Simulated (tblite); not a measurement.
C$_{3}$H$_{6}$O$_{3}$: geometry relaxation

C$_{3}$H$_{6}$O$_{3}$, SMILES O=COCCO, computed with GFN2-xTB geometry optimisation, gas phase (tblite 0.8.0).

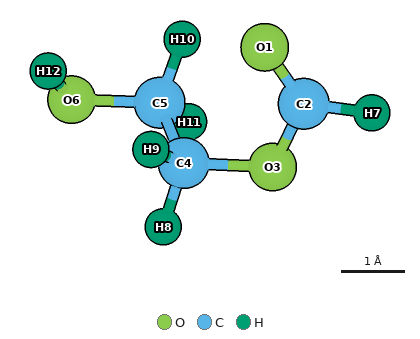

**Figure 1.** The input geometry (ball-and-stick view, seen at a tilt; atoms are numbered from 1 in the order of the input). Bond lengths as drawn: C–C 1.51 Å, C–H 1.10 Å, C–O 1.21 to 1.44 Å and H–O 0.97 Å.

### Key numbers

| quantity | value |
| --- | --- |
| outcome | converged |
| total energy | −589.5970 eV |
| hardware | 1 CPU thread, shared host |
| peak memory | 0.18 GiB |

### The input
```
{"job": {"xc": "GFN2-xTB", "basis": "xTB", "kind": "relax"}, "charge": 0, "multiplicity": 1}
O      1.563800     1.585200    -0.221000
C      1.944100     0.461800    -0.464200
O      1.310400    -0.701200    -0.160000
C      0.046200    -0.527700     0.504700
C     -1.078900    -0.212100    -0.458000
O     -2.316400    -0.040500     0.218800
H      2.903100     0.222600    -0.954900
H     -0.168800    -1.473400     1.030100
H      0.124700     0.218200     1.306000
H     -0.870900     0.693900    -1.038800
H     -1.196200    -1.027700    -1.188600
H     -2.259800     0.800300     0.707100
```

The first line tells a small driver script what to run in tblite; the rest is the geometry in Å.

Run as:
```bash
OMP_NUM_THREADS=1 python <driver script> task.json out
```

### Output
```
step      E/eV     max force
  0    -589.49331    1.621
  1    -589.55158    1.371
  2    -589.56432    0.849
  3    -589.57456    0.262
  4    -589.58269    0.211
  5    -589.58887    0.272
  6    -589.59140    0.123
  7    -589.59255    0.077
  8    -589.59331    0.093
  9    -589.59386    0.083
 10    -589.59421    0.058
 11    -589.59450    0.052
 12    -589.59479    0.064
 13    -589.59502    0.057
 14    -589.59517    0.034
 15    -589.59517    0.034
 16    -589.59522    0.029
 17    -589.59532    0.031
 18    -589.59536    0.019
 19    -589.59541    0.033
 20    -589.59551    0.038
 21    -589.59558    0.024
 22    -589.59567    0.028
 23    -589.59576    0.030
 24    -589.59587    0.040
 25    -589.59597    0.031
 26    -589.59606    0.028
 27    -589.59614    0.026
 28    -589.59620    0.023
 29    -589.59625    0.017
 30    -589.59629    0.015
 31    -589.59632    0.013
 32    -589.59634    0.013
 33    -589.59637    0.018
 34    -589.59641    0.021
 35    -589.59645    0.021
 36    -589.59649    0.021
 37    -589.59653    0.018
 38    -589.59659    0.021
 39    -589.59666    0.024
 40    -589.59675    0.027
 41    -589.59682    0.022
 42    -589.59686    0.023
 43    -589.59689    0.024
 44    -589.59693    0.021
 45    -589.59697    0.022
 46    -589.59699    0.016
 47    -589.59701    0.009
 48    -589.59701    0.009
 49    -589.59702    0.014
 50    -589.59703    0.016
 51    -589.59704    0.010
 52    -589.59704    0.004
 53    -589.59705    0.004
```

### Trajectory as extended XYZ (Å, eV, eV/Å), 12 frames, from step=0 to step=53
```
12
Properties=species:S:1:pos:R:3:forces:R:3 step=0 energy=-589.49331
O     1.5638    1.5852   -0.2210    0.3430  -1.5090  -0.2670
C     1.9441    0.4618   -0.4642   -0.6520   0.1530   0.4750
O     1.3104   -0.7012   -0.1600    0.0530   1.6200  -0.0060
C     0.0462   -0.5277    0.5047    0.3680  -0.7390   0.6650
C    -1.0789   -0.2121   -0.4580   -0.7410   0.2400  -0.4650
O    -2.3164   -0.0405    0.2188    0.5360   0.1880  -0.0170
H     2.9031    0.2226   -0.9549   -0.1570  -0.0060   0.0360
H    -0.1688   -1.4734    1.0301    0.1270   0.0290  -0.3460
H     0.1247    0.2182    1.3060    0.1230   0.3020  -0.2980
H    -0.8709    0.6939   -1.0388    0.2430   0.0800   0.0350
H    -1.1962   -1.0277   -1.1886   -0.1180   0.0530   0.3400
H    -2.2598    0.8003    0.7071   -0.1230  -0.4110  -0.1520
12
Properties=species:S:1:pos:R:3:forces:R:3 step=4 energy=-589.58269
O     1.5648    1.5651   -0.2233   -0.0550   0.1980   0.0460
C     1.9387    0.4561   -0.4553   -0.0530  -0.1930   0.0350
O     1.3034   -0.6676   -0.1535    0.0530   0.0270  -0.0030
C     0.0489   -0.5348    0.5167   -0.0180  -0.0830   0.0660
C    -1.0880   -0.2033   -0.4644   -0.0040   0.0300  -0.0380
O    -2.3045   -0.0424    0.2150    0.0010   0.0160  -0.0280
H     2.8929    0.2171   -0.9528   -0.0370  -0.0900   0.0020
H    -0.1586   -1.4878    1.0144    0.1110   0.0060  -0.1590
H     0.1298    0.2368    1.2901   -0.0010   0.1580  -0.0790
H    -0.8527    0.7012   -1.0385    0.1560   0.0160   0.0270
H    -1.2081   -1.0293   -1.1727   -0.0870   0.0020   0.1120
H    -2.2656    0.7882    0.7055   -0.0670  -0.0870   0.0200
12
Properties=species:S:1:pos:R:3:forces:R:3 step=9 energy=-589.59386
O     1.5637    1.5693   -0.2194    0.0220  -0.0590  -0.0020
C     1.9330    0.4553   -0.4508    0.0250   0.0790  -0.0040
O     1.3041   -0.6658   -0.1502   -0.0450  -0.0030  -0.0030
C     0.0503   -0.5336    0.5181   -0.0310   0.0270  -0.0170
C    -1.0859   -0.1998   -0.4638    0.0150  -0.0080   0.0080
O    -2.3067   -0.0406    0.2052   -0.0180   0.0150  -0.0270
H     2.8821    0.2031   -0.9504    0.0230   0.0070  -0.0180
H    -0.1410   -1.4942    0.9954    0.0110  -0.0200   0.0570
H     0.1279    0.2582    1.2737   -0.0050  -0.0160  -0.0070
H    -0.8239    0.7015   -1.0329    0.0220  -0.0110  -0.0040
H    -1.2232   -1.0312   -1.1584   -0.0020  -0.0060  -0.0230
H    -2.2793    0.7770    0.7148   -0.0170  -0.0040   0.0400
12
Properties=species:S:1:pos:R:3:forces:R:3 step=14 energy=-589.59517
O     1.5684    1.5695   -0.2165    0.0250   0.0140   0.0070
C     1.9357    0.4567   -0.4521   -0.0140  -0.0200  -0.0030
O     1.2996   -0.6634   -0.1549    0.0050  -0.0070  -0.0070
C     0.0470   -0.5340    0.5184    0.0140  -0.0010   0.0070
C    -1.0874   -0.2010   -0.4643   -0.0060   0.0030   0.0010
O    -2.3127   -0.0340    0.1955   -0.0090  -0.0060  -0.0150
H     2.8848    0.2029   -0.9538   -0.0240   0.0050   0.0070
H    -0.1347   -1.4935    1.0053   -0.0040   0.0120  -0.0010
H     0.1247    0.2595    1.2711    0.0010   0.0110   0.0060
H    -0.8133    0.6973   -1.0329   -0.0090   0.0010  -0.0060
H    -1.2259   -1.0314   -1.1611   -0.0040   0.0070   0.0070
H    -2.2852    0.7708    0.7265    0.0260  -0.0210  -0.0040
12
Properties=species:S:1:pos:R:3:forces:R:3 step=19 energy=-589.59541
O     1.5714    1.5703   -0.2150    0.0100  -0.0290   0.0070
C     1.9347    0.4560   -0.4522   -0.0090   0.0290   0.0140
O     1.2989   -0.6639   -0.1552   -0.0050   0.0130  -0.0030
C     0.0472   -0.5331    0.5188   -0.0080  -0.0010   0.0060
C    -1.0873   -0.2009   -0.4643   -0.0070  -0.0010  -0.0110
O    -2.3135   -0.0348    0.1933    0.0040   0.0020  -0.0030
H     2.8825    0.2029   -0.9539    0.0080  -0.0110  -0.0150
H    -0.1354   -1.4923    1.0058   -0.0040   0.0080   0.0050
H     0.1253    0.2608    1.2715    0.0020   0.0060  -0.0020
H    -0.8146    0.6975   -1.0337   -0.0020   0.0010  -0.0030
H    -1.2261   -1.0310   -1.1606    0.0070  -0.0070  -0.0050
H    -2.2818    0.7678    0.7267    0.0040  -0.0100   0.0110
12
Properties=species:S:1:pos:R:3:forces:R:3 step=24 energy=-589.59587
O     1.5804    1.5707   -0.2037    0.0050   0.0240   0.0130
C     1.9353    0.4567   -0.4502    0.0180  -0.0330  -0.0150
O     1.2944   -0.6613   -0.1569   -0.0010  -0.0160   0.0060
C     0.0443   -0.5284    0.5196   -0.0020   0.0090  -0.0170
C    -1.0888   -0.2015   -0.4683    0.0190  -0.0010   0.0130
O    -2.3159   -0.0358    0.1867    0.0000   0.0000   0.0040
H     2.8779    0.1978   -0.9613   -0.0100   0.0120   0.0040
H    -0.1396   -1.4853    1.0106    0.0030   0.0040  -0.0010
H     0.1260    0.2676    1.2703   -0.0170   0.0030  -0.0220
H    -0.8180    0.6977   -1.0381    0.0060  -0.0120  -0.0050
H    -1.2221   -1.0345   -1.1629    0.0020   0.0110   0.0050
H    -2.2729    0.7557    0.7354   -0.0230  -0.0010   0.0150
12
Properties=species:S:1:pos:R:3:forces:R:3 step=28 energy=-589.59620
O     1.5891    1.5701   -0.1938    0.0080  -0.0220   0.0000
C     1.9369    0.4551   -0.4491   -0.0050   0.0120   0.0090
O     1.2927   -0.6618   -0.1580   -0.0010   0.0060  -0.0020
C     0.0432   -0.5250    0.5179    0.0000  -0.0040   0.0110
C    -1.0887   -0.2016   -0.4698   -0.0070   0.0060  -0.0050
O    -2.3168   -0.0361    0.1840    0.0040  -0.0100   0.0000
H     2.8744    0.1959   -0.9670    0.0150   0.0000  -0.0050
H    -0.1420   -1.4789    1.0139    0.0040  -0.0060   0.0010
H     0.1222    0.2745    1.2643    0.0060   0.0150  -0.0040
H    -0.8179    0.6955   -1.0426    0.0020   0.0100   0.0000
H    -1.2185   -1.0353   -1.1640   -0.0200   0.0020   0.0060
H    -2.2734    0.7469    0.7456   -0.0050  -0.0100  -0.0090
12
Properties=species:S:1:pos:R:3:forces:R:3 step=33 energy=-589.59637
O     1.5954    1.5685   -0.1868    0.0050   0.0070   0.0030
C     1.9392    0.4539   -0.4478    0.0050  -0.0050  -0.0030
O     1.2916   -0.6616   -0.1593   -0.0030  -0.0010   0.0000
C     0.0426   -0.5226    0.5179   -0.0010   0.0050  -0.0110
C    -1.0896   -0.2010   -0.4713    0.0030  -0.0060   0.0050
O    -2.3180   -0.0391    0.1822   -0.0020  -0.0010   0.0000
H     2.8747    0.1946   -0.9706    0.0000  -0.0030   0.0070
H    -0.1422   -1.4757    1.0163    0.0040   0.0130   0.0010
H     0.1220    0.2817    1.2600    0.0070  -0.0100  -0.0060
H    -0.8183    0.6965   -1.0445   -0.0130  -0.0070   0.0110
H    -1.2213   -1.0355   -1.1640    0.0020   0.0030  -0.0040
H    -2.2749    0.7396    0.7492   -0.0070   0.0040  -0.0020
12
Properties=species:S:1:pos:R:3:forces:R:3 step=38 energy=-589.59659
O     1.6068    1.5672   -0.1774    0.0060   0.0010  -0.0010
C     1.9440    0.4523   -0.4460    0.0020   0.0000  -0.0010
O     1.2903   -0.6614   -0.1638   -0.0040   0.0010  -0.0170
C     0.0428   -0.5186    0.5146    0.0010  -0.0060   0.0100
C    -1.0927   -0.2024   -0.4717   -0.0080   0.0080  -0.0010
O    -2.3215   -0.0448    0.1820   -0.0050  -0.0090   0.0150
H     2.8773    0.1909   -0.9712    0.0050  -0.0020   0.0050
H    -0.1401   -1.4673    1.0204   -0.0040  -0.0200   0.0040
H     0.1261    0.2885    1.2521   -0.0030   0.0130   0.0040
H    -0.8254    0.6971   -1.0422   -0.0060   0.0120  -0.0160
H    -1.2246   -1.0351   -1.1664    0.0180  -0.0030   0.0020
H    -2.2818    0.7328    0.7509   -0.0010   0.0040  -0.0030
12
Properties=species:S:1:pos:R:3:forces:R:3 step=43 energy=-589.59689
O     1.6264    1.5655   -0.1637    0.0020  -0.0080   0.0000
C     1.9513    0.4498   -0.4441   -0.0030   0.0020   0.0010
O     1.2853   -0.6600   -0.1753   -0.0030   0.0030   0.0070
C     0.0424   -0.5132    0.5115   -0.0020   0.0100  -0.0050
C    -1.0983   -0.2024   -0.4717    0.0040   0.0010   0.0010
O    -2.3267   -0.0560    0.1861    0.0100  -0.0030  -0.0010
H     2.8829    0.1842   -0.9700    0.0030  -0.0050  -0.0030
H    -0.1382   -1.4588    1.0263   -0.0010   0.0140  -0.0200
H     0.1312    0.3010    1.2412   -0.0040  -0.0060   0.0060
H    -0.8398    0.7002   -1.0428   -0.0050  -0.0040   0.0070
H    -1.2225   -1.0349   -1.1684    0.0010  -0.0010   0.0120
H    -2.2928    0.7241    0.7521   -0.0020  -0.0040  -0.0040
12
Properties=species:S:1:pos:R:3:forces:R:3 step=48 energy=-589.59701
O     1.6369    1.5640   -0.1562    0.0040   0.0080  -0.0020
C     1.9553    0.4483   -0.4432    0.0060  -0.0020  -0.0010
O     1.2829   -0.6587   -0.1795    0.0060   0.0000   0.0050
C     0.0422   -0.5080    0.5093    0.0010  -0.0010   0.0010
C    -1.1003   -0.2019   -0.4719   -0.0010   0.0010   0.0000
O    -2.3281   -0.0626    0.1879   -0.0040  -0.0010   0.0010
H     2.8852    0.1794   -0.9708   -0.0020   0.0000  -0.0030
H    -0.1385   -1.4524    1.0249   -0.0040  -0.0060   0.0010
H     0.1323    0.3069    1.2379    0.0000   0.0000   0.0030
H    -0.8477    0.7019   -1.0430   -0.0020   0.0030  -0.0040
H    -1.2209   -1.0360   -1.1670    0.0000  -0.0010  -0.0020
H    -2.2980    0.7183    0.7528   -0.0040   0.0010   0.0020
12
Properties=species:S:1:pos:R:3:forces:R:3 step=53 energy=-589.59705
O     1.6402    1.5647   -0.1565    0.0020  -0.0020  -0.0020
C     1.9570    0.4484   -0.4429   -0.0010   0.0020   0.0000
O     1.2839   -0.6581   -0.1783   -0.0020   0.0020  -0.0010
C     0.0423   -0.5073    0.5093   -0.0010   0.0000   0.0010
C    -1.1008   -0.2015   -0.4719    0.0000   0.0000   0.0010
O    -2.3287   -0.0640    0.1886    0.0010  -0.0010  -0.0010
H     2.8858    0.1783   -0.9717    0.0010  -0.0010  -0.0010
H    -0.1396   -1.4523    1.0238    0.0020   0.0010   0.0010
H     0.1324    0.3070    1.2384   -0.0030  -0.0010   0.0020
H    -0.8502    0.7026   -1.0436    0.0010  -0.0010   0.0010
H    -1.2207   -1.0361   -1.1667    0.0000   0.0030  -0.0020
H    -2.3005    0.7175    0.7527    0.0000  -0.0020  -0.0010
```

Cost: the GFN2-xTB geometry optimisation behind this (12 atoms in its input) took 0.2 s of wall time on one thread of Arm Neoverse V1. The machine was shared with other jobs, which can slow a run.
